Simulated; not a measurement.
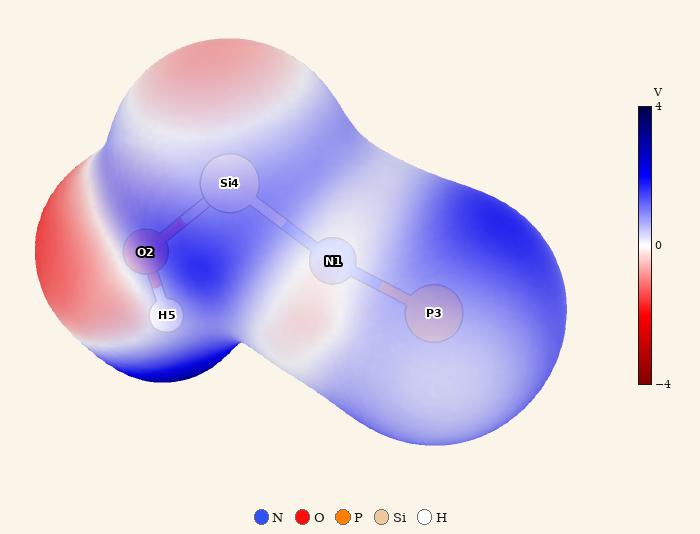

*HNOPSi (SMILES O[Si]=[N+]=[P-]) (doublet). The electrostatic potential painted on the density surface at 0.004 e/bohr³, seen at a tilt; red is negative and blue positive.*

Geometry: PBE0-D3(BJ)/def2-SVP.

Theory: isolated molecule in a Gaussian basis; Kohn-Sham density functional theory, functional PBE0.

```xyz
5

N    -0.6108    1.5351   -0.8162
O    -0.9898    1.9151    1.7613
P    -0.3327    0.6377   -2.0393
Si   -0.9299    2.7952    0.3399
H    -0.8522    0.9618    1.7053
```

> Which sites attract a positive test charge, and which a negative one?

A positive charge is drawn to the negative regions and a negative charge to the positive ones. The most negative region (about −1.5 V) lies over O2, the most positive (about +3.5 V) over H5. O2 is a likely acceptor of a hydrogen bond.

> How polar is the molecule by this calculation?

Its dipole moment is 2.21 D.

Time and hardware: the run behind this (5 atoms in its input) took 16 s on one thread of Arm Neoverse V2. The host was shared, so the time is rough. The program was a development build.
